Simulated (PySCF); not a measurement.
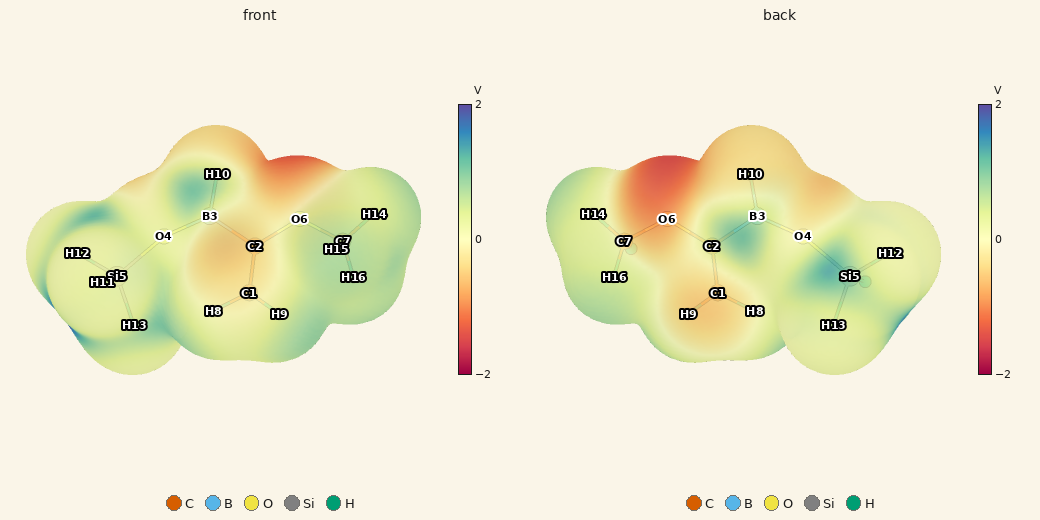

Figure 1: C₃H₉BO₂Si (SMILES C=C(BO[SiH3])OC). The electrostatic potential painted on the density surface at 0.002 e/bohr³, seen from the front and from behind; the colour scale runs from red (negative) to blue (positive).

Geometry: GFN2-xTB.

Method: CAM-B3LYP/def2-SVPD, SCF density, gas phase (PySCF 2.14.0).

```xyz
16

C    -0.5530    0.1209   -1.0777
C    -0.5672   -0.1999    0.2206
B     0.7050   -0.0678    1.1522
O     1.8676    0.3299    0.6845
Si    3.0314    0.8122   -0.3186
O    -1.6692   -0.6623    0.8898
C    -2.8709   -0.8075    0.1709
H     0.3602    0.4777   -1.5185
H    -1.4020    0.0545   -1.7367
H     0.6107   -0.3252    2.2974
H     2.7075    2.1779   -0.7319
H     4.2652    0.7481    0.4652
H     3.0826   -0.0945   -1.4677
H    -3.6026   -1.1886    0.8814
H    -3.2144    0.1531   -0.2274
H    -2.7587   -1.5197   -0.6533
```

### Describe the electrostatic potential map.

The most negative region (about −1.4 V) lies over O6, the most positive (about +1.7 V) over Si5. O6 is a likely acceptor of a hydrogen bond.

### What dipole moment does the calculation give?

Its dipole moment is 1.72 D.

Run time: the TDDFT CAM-B3LYP/def2-SVPD run behind this (16 atoms in its input) needed 1.7 min on one thread of Arm Neoverse N1, with a peak memory of 1 GiB. The host was shared with other jobs, which can slow a run.
